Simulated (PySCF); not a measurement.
C₆H₁₄SSi₂

The calculation's input:

```
{"job": {"kind": "nmr", "xc": "PBE0", "basis": "pcSseg-1"}, "charge": 0, "multiplicity": 1}
C      4.477624     0.999112     0.497658
C      3.905906    -0.021934     0.221137
Si     2.974733    -1.552209    -0.232504
S      1.132993    -1.007103    -1.207592
Si     0.356541     0.640429    -0.040637
C      0.508712     0.252224     1.811674
C     -1.447541     0.854992    -0.598114
C     -2.338569    -0.343680    -0.276343
C     -3.757146    -0.147450    -0.796442
H      4.989673     1.885174     0.743538
H      2.665563    -2.290822     0.990313
H      3.687031    -2.327565    -1.236193
H      1.159063     1.817543    -0.383667
H      1.552028     0.239783     2.115157
H     -0.002750     0.999237     2.410710
H      0.081242    -0.717304     2.054191
H     -1.469556     1.025702    -1.675753
H     -1.864606     1.750083    -0.133159
H     -2.369924    -0.497695     0.804617
H     -1.908895    -1.239120    -0.729492
H     -4.211606     0.732704    -0.345517
H     -3.750698    -0.013579    -1.875995
H     -4.374572    -1.011537    -0.561632
```

Command:

```sh
OMP_NUM_THREADS=1 python probes_run.py task.json out
```

Geometry: GFN2-xTB.

These are results of PBE0/pcSseg-1, SCF density, gas phase, non-relativistic in PySCF, not measurements.

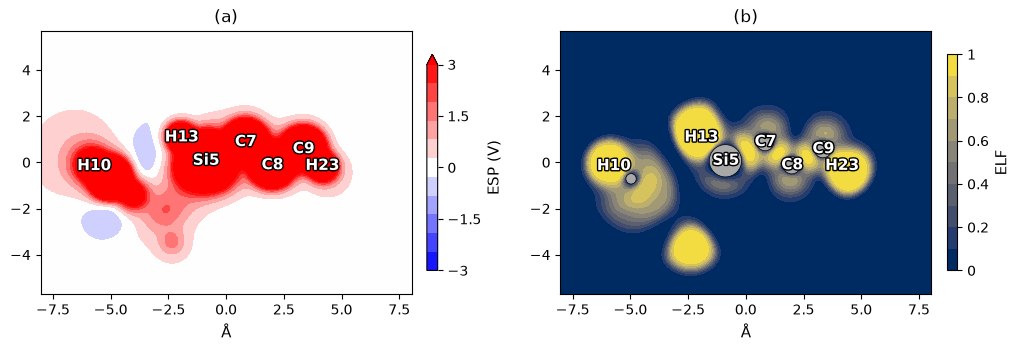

Figure 1. (a) molecular electrostatic potential; (b) ELF on the plane of atoms C7, Si5 and H13. Grey discs cover the atomic cores in the ELF map.

Q: Describe what can be read from this map.

A:
- The section cuts through Si, C and H sites.
- C–Si (1.90 Å): the ELF peaks at about 0.95 between the atoms (localised, covalent bonding).
- Si–H (1.47 Å): the ELF climbs to about 1 towards the hydrogen, as it does in any bond to H.
- In this plane, outside the dense part of the molecule, the potential is most negative (−0.7 V) near C2, which lies off the plane.

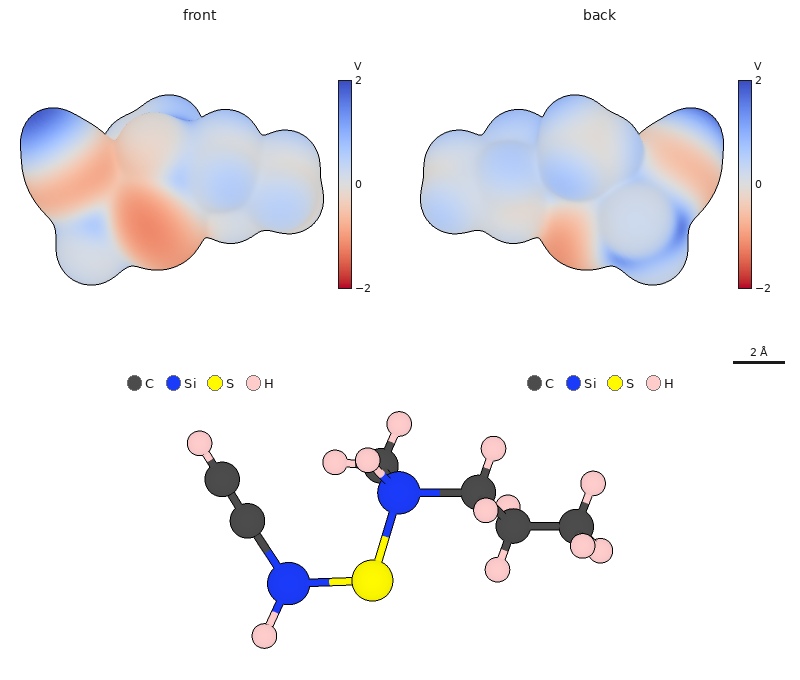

Figure 2. The molecular electrostatic potential painted on the density surface at 0.002 e/bohr³, seen from the front and from behind; red is negative and blue positive. The bare structure is drawn below in the same view.

Q: Describe the electrostatic potential map.

A: The most negative region (about −1.1 V) lies over S4, the most positive (about +1.7 V) over H10.

Q: What dipole moment does the calculation give?

A: Its dipole moment is 2.05 D.

The PBE0/pcSseg-1 NMR shielding run behind this (23 atoms in its input) needed 2 min on one thread of Arm Neoverse N1, with a peak memory of 1.1 GiB. The host was shared, so the time is rough.
